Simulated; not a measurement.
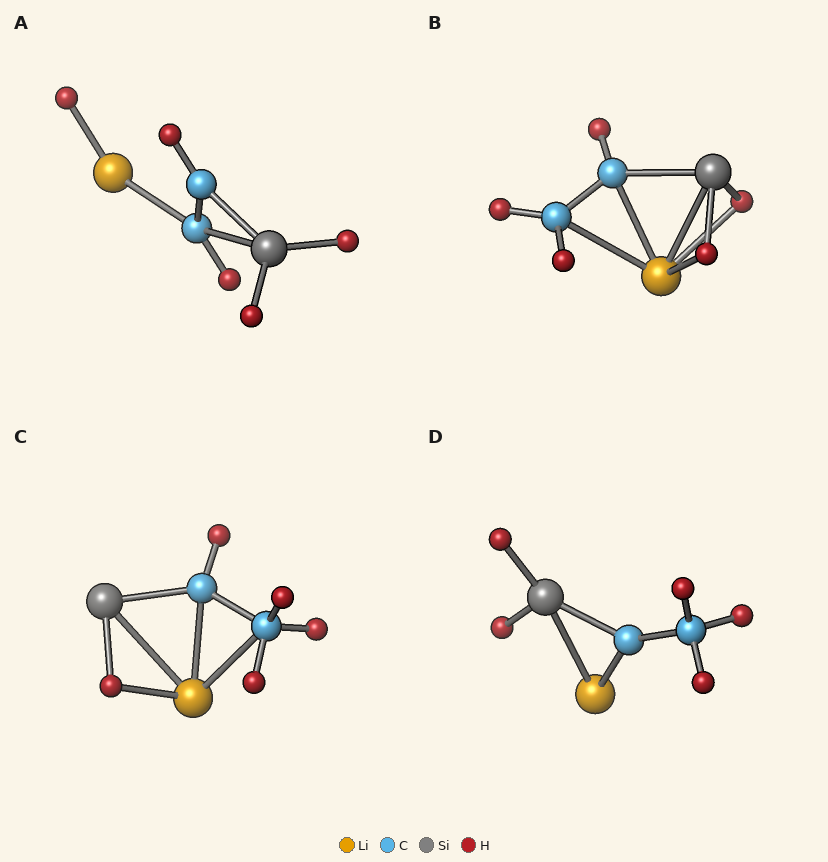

4 stationary structures of one formula. Geometries: PBE0-D4/def2-TZVP. Electronic energies: r2SCAN-D4/def2-TZVPP, without zero-point energy. No frequency run is at hand to confirm each as a minimum. Each is one conformer, not always the lowest.

Rank them by energy, lowest first.

B is lowest; C lies 29.4 kJ/mol above it, D lies 109.4 kJ/mol above it, A lies 325.8 kJ/mol above it.

Time and hardware: 4 timed runs behind this (r2SCAN-D4/def2-TZVPP; inputs of 9 atoms) needed 4.8 to 5.5 s of wall time each, on 2 threads of Arm Neoverse V1. The hosts were shared, so the times are rough. The program was a development build.
